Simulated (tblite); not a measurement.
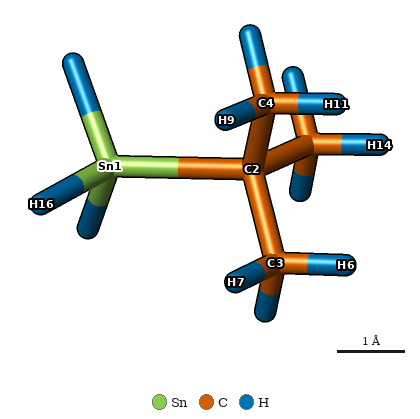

Fig. 1: The structure as given in the input (stick view, seen at a tilt; atoms are numbered from 1 in the order of the input). Sticks mark near contacts. Bond lengths as drawn: C–C 1.52 Å, C–H 1.09 Å, C–Sn 2.22 Å and H–Sn 1.67 Å.

C4H12Sn: polarizability calculation

C4H12Sn (Sn(tBu)H3), SMILES [H][Sn]([H])([H])[C](C)(C)C, computed with GFN2-xTB, R-SCC (tblite 0.8.0).

The geometry comes from this level: GFN2-xTB.

Input file (job.py):
```python
# GFN2-xTB finite-field polarizability
import json
import numpy as np
from tblite.interface import Calculator
from tblite.library import ffi

symbols = ["Sn", "C", "C", "C", "C", "H", "H", "H", "H", "H", "H", "H", "H", "H", "H", "H", "H"]
numbers = np.array([50, 6, 6, 6, 6, 1, 1, 1, 1, 1, 1, 1, 1, 1, 1, 1, 1])
positions = np.array([  # bohr
    [0.015326, 0.014664, -3.773896],
    [-0.002060, -0.001644, 0.416382],
    [-2.698699, 0.336182, 1.340798],
    [1.637656, 2.156423, 1.359223],
    [1.045623, -2.507440, 1.340156],
    [-2.732714, 0.322066, 3.399825],
    [-3.484258, 2.126244, 0.703186],
    [-3.909768, -1.185652, 0.673347],
    [0.926854, 3.972091, 0.706323],
    [3.581503, 1.946437, 0.721535],
    [1.639696, 2.175963, 3.418779],
    [2.972388, -2.797513, 0.682002],
    [-0.109453, -4.081298, 0.692868],
    [1.063746, -2.536012, 3.399768],
    [2.926411, -0.015893, -5.012971],
    [-1.404237, 2.551263, -5.023686],
    [-1.468034, -2.475900, -5.043622],
])

def dipole(field):
    calc = Calculator("GFN2-xTB", numbers, positions, charge=0, uhf=0)
    calc.set("verbosity", 0)
    calc.set("accuracy", 0.01)
    calc.add("electric-field", ffi.new("double[3]", list(field)))
    return calc.singlepoint()

F = 0.0001  # field step, atomic units
wfn = dipole([0.0, 0.0, 0.0])
alpha = np.array([(dipole(F * v).get('dipole') - dipole(-F * v).get('dipole')) / (2 * F) for v in np.eye(3)])
print(f"E = {wfn.get('energy'):.8f} Eh")
print("polarizability tensor (bohr^3)")
for row in alpha:
    print("".join(f"{v:12.4f}" for v in row))
w = np.linalg.eigvalsh((alpha + alpha.T) / 2)
print("principal values", np.round(w, 3), " isotropic %.3f" % w.mean())
out = {k: np.asarray(wfn.get(k)).tolist() for k in ("energy", "gradient", "charges", "dipole", "orbital-energies", "orbital-occupations")}
out.update(symbols=symbols, positions=(positions * 0.529177210903).tolist(), alpha=alpha.tolist())
json.dump(out, open("results.json", "w"))
```

Launch command:
```bash
python job.py
```

Log:
```
E = -16.75157301 Eh
polarizability tensor (bohr^3)
     63.1471      0.0103     -0.0979
      0.0099     63.0560     -0.1081
     -0.0992     -0.1063     90.4108
principal values [63.055 63.148 90.412]  isotropic 72.205
```

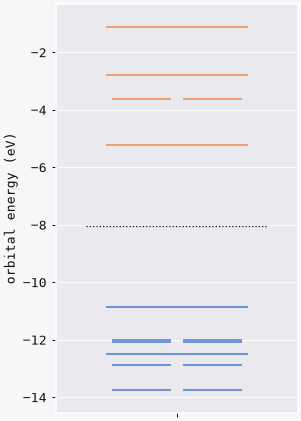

Fig. 2: Orbital energies near the frontier; the dotted line parts filled from empty levels, and levels within 0.02 eV of each other stand side by side. Highest filled −10.86 eV, lowest empty −5.20 eV, 5.66 eV apart.

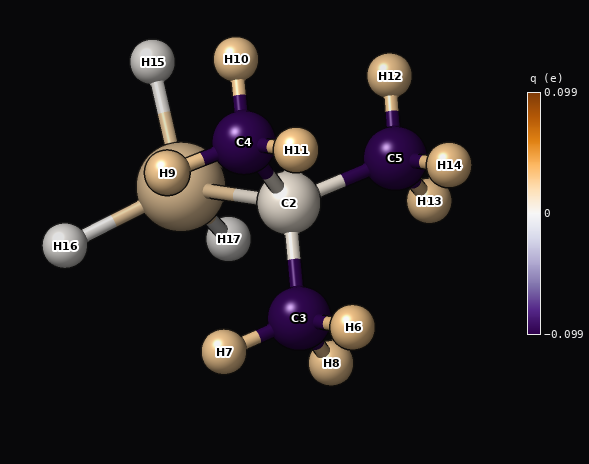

Fig. 3: Mulliken charges, as the colour of each atom (ball-and-stick view, seen at a tilt; atoms are numbered from 1 in the order of the input). By element: Sn +0.02, C −0.09 to +0.01 and H 0.00 to +0.03 e.

Key numbers:

```csv
quantity,value
outcome,converged
total energy,−16.751573 hartree
basis functions,37
largest force,0.020 eV/Å
HOMO,−10.86 eV
LUMO,−5.20 eV
dipole moment,2.19 D
hardware,"1 thread of Arm Neoverse V2, 24 GiB of memory available, shared host"
peak memory,0.069 GiB
```

Settings chosen away from the usual ones: displacement.

Timing: the tblite run behind this (17 atoms in its input) took 0.14 s of wall time on one thread of Arm Neoverse V2. The machine was shared with other jobs, which can slow a run.
